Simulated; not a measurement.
# States layer by layer in Sr/Pt(100)

The density of states of Sr/Pt(100), projected onto the atoms of each layer (PBE-D3(BJ), 6 × 6 k-points in the plane). Symbols along the top name the layers, the dashed line is the Fermi level. The brightest or darkest 1 % of values share one colour.

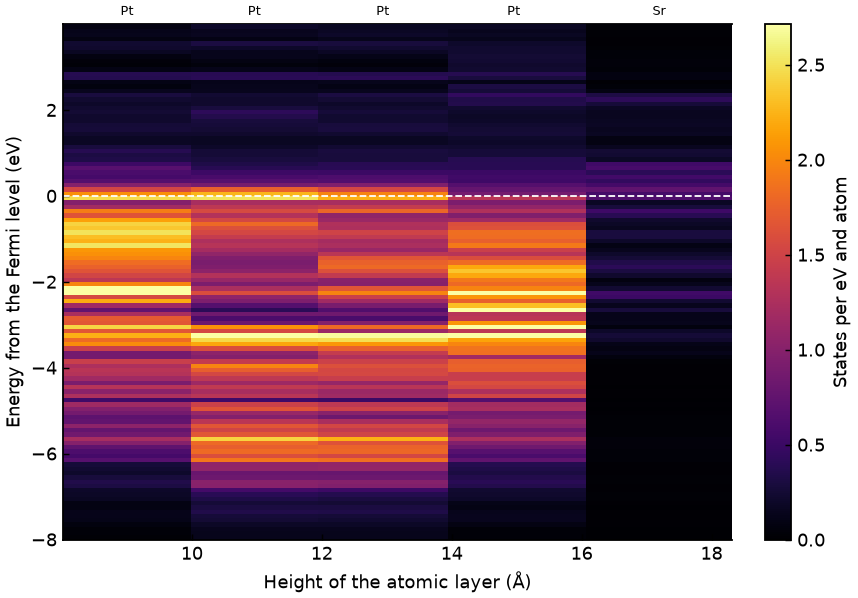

Within 1 eV of the Fermi level the Pt layer at 9.0 Å has the most states, 1.41 per eV and atom, and the Sr layer at 17.2 Å the fewest, 0.40. There is one Sr atom to 15.4 Å² of surface. Sr sits on the upper face alone, in hollows; whether it would rather sit elsewhere isn't told here. The lower face is bare. Spin–orbit coupling is left out.

Values given without a source come from calculations.

Run time: 5.5 min on 4 threads of Arm Neoverse V2, shared host (relaxation of atoms and DOS, PBE-D3(BJ), SrPt8, 18 atoms, k-mesh 6×6×1, cutoff 420 eV).
